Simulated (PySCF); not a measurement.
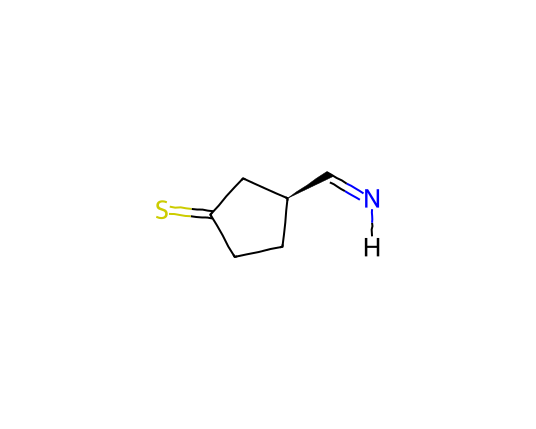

Skeletal drawing of a molecule.

Question: Transcribe the drawing into SMILES.

Answer: [H]/N=C\[C@H]1CCC(=S)C1

Question: Give the formula, hydrogens included.

Answer: C6H9NS.

Question: An optimisation with GFN2-xTB gave a structure of which point group?

Answer: C1.

More results for the same structure follow; atom numbers are the same in all pictures, views and colours differ. The geometry was computed by an optimisation with GFN2-xTB. No frequency run is at hand to confirm it as a minimum.

**Shape**

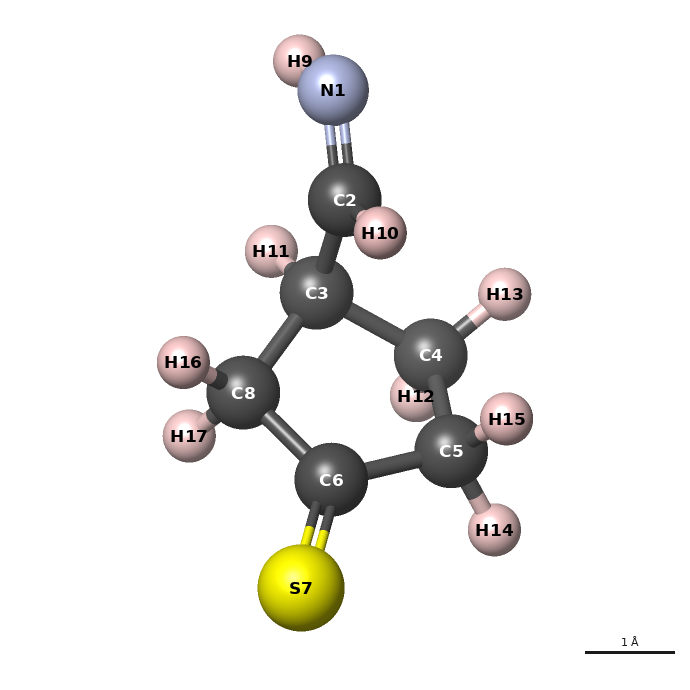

No frequency run is at hand to confirm it as a minimum.

Question: What is the geometry at C2?

Answer: C2 has 3 neighbours (N1 at 1.25, C3 at 1.50, H10 at 1.09 Å); the arrangement is trigonal planar.

Question: How are the neighbours of atom 6 arranged?

Answer: C6 has 3 neighbours (C5 at 1.50, S7 at 1.62, C8 at 1.50 Å); the arrangement is trigonal planar.

Question: How are the neighbours of atom 3 arranged?

Answer: C3 has 4 neighbours (C2 at 1.50, C4 at 1.54, C8 at 1.53, H11 at 1.09 Å); the arrangement is tetrahedral.

Question: What is the geometry at N1?

Answer: N1 has 2 neighbours (C2 at 1.25, H9 at 1.02 Å); the arrangement is bent.

Question: What is the dihedral angle C4–C5–C6–C8?

Answer: 9° in size, that is syn (eclipsed).

**Dipole moment**

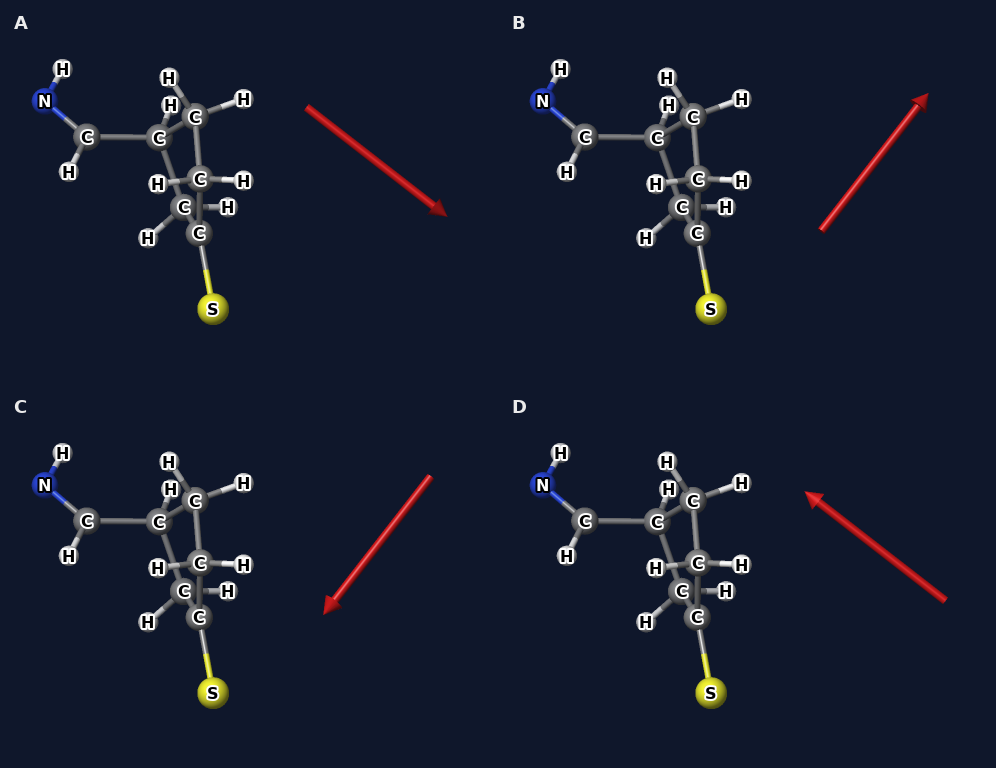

The same molecule four times, each with an arrow. No frequency run is at hand to confirm it as a minimum. Level of theory: PBE0/pcSseg-1, gas phase (PySCF 2.14.0).

Question: Which arrow points along the dipole moment, from the negative to the positive end?

Answer: B. The dipole moment is 3.20 D.

**Polarisability**

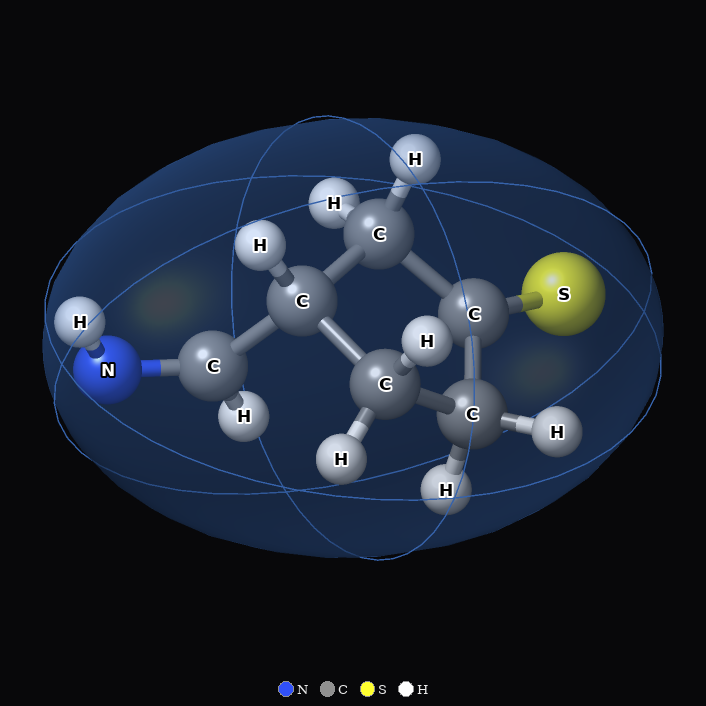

The ellipsoid shows the static dipole polarisability: its half-axes are proportional to the principal values. No frequency run is at hand to confirm it as a minimum. Method: PBE0/def2-SVPD (PySCF 2.14.0).

Question: How large and how anisotropic is the polarisability?

Answer: Principal values 77.9, 86.6, 127.1 bohr³; mean 97.2 bohr³ (14.40 Å³); anisotropy 45.4 bohr³, so the longest axis is 1.63 times the shortest.

**Ring current**

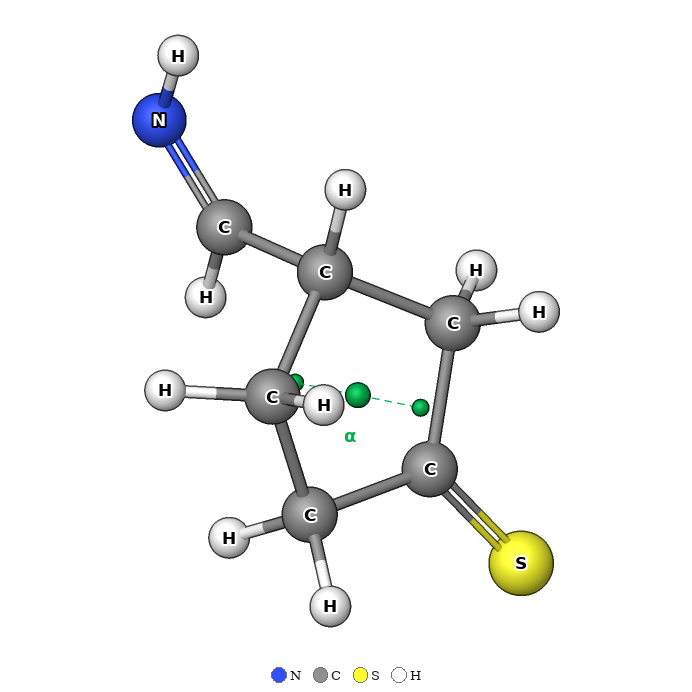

The small points mark where nucleus-independent chemical shifts (NICS) were computed: at the centre of each lettered ring and 1 Å above and below it. No frequency run is at hand to confirm it as a minimum. Properties computed with GIAO PBE0/pcSseg-1 NMR shielding, non-relativistic, gas phase (PySCF 2.14.0).

Give NICS(0), NICS(1) and the out-of-plane component NICS(1)zz for each ring (means of the two sides).

```json
{"ring": "α", "members": "C5", "NICS(0)": "3.0", "NICS(1)": "−1.6", "NICS(1)zz": "−3.5"}
```

Values in ppm.

Question: What do the values say about the ring currents?

Answer: Ring α: weak, as in a non-aromatic ring. NICS is one index among several.

**NMR shielding**

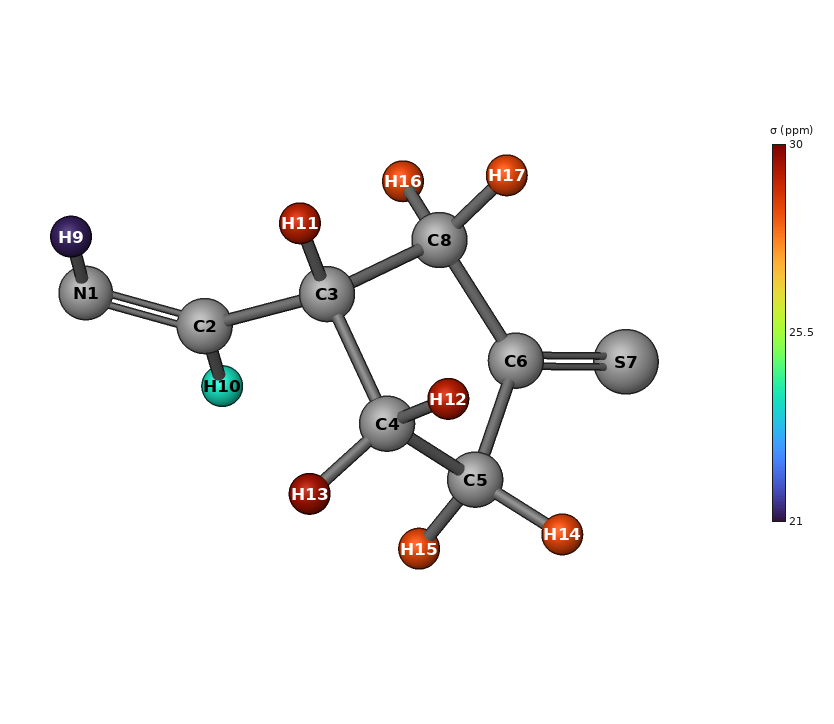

Atoms are coloured by their isotropic NMR shieldings (H only, the others grey). No frequency run is at hand to confirm it as a minimum. Method: GIAO PBE0/pcSseg-1 NMR shielding, non-relativistic, gas phase (PySCF 2.14.0).

List the isotropic NMR shieldings of the H atoms.

```json
{"atom": "H9", "σ (ppm)": "21.20"}
{"atom": "H10", "σ (ppm)": "23.91"}
{"atom": "H11", "σ (ppm)": "29.18"}
{"atom": "H12", "σ (ppm)": "29.27"}
{"atom": "H13", "σ (ppm)": "29.53"}
{"atom": "H14", "σ (ppm)": "28.47"}
{"atom": "H15", "σ (ppm)": "28.50"}
{"atom": "H16", "σ (ppm)": "28.54"}
{"atom": "H17", "σ (ppm)": "28.46"}
```

Wall time of the runs with 17 atoms in the input: PBE0/pcSseg-1 NMR shielding, 30 s; TDDFT PBE0/def2-SVPD, 39 s. They ran on one thread of Arm Neoverse V1. This isn't a like-for-like benchmark. The hosts were shared with other jobs, which can slow a run.
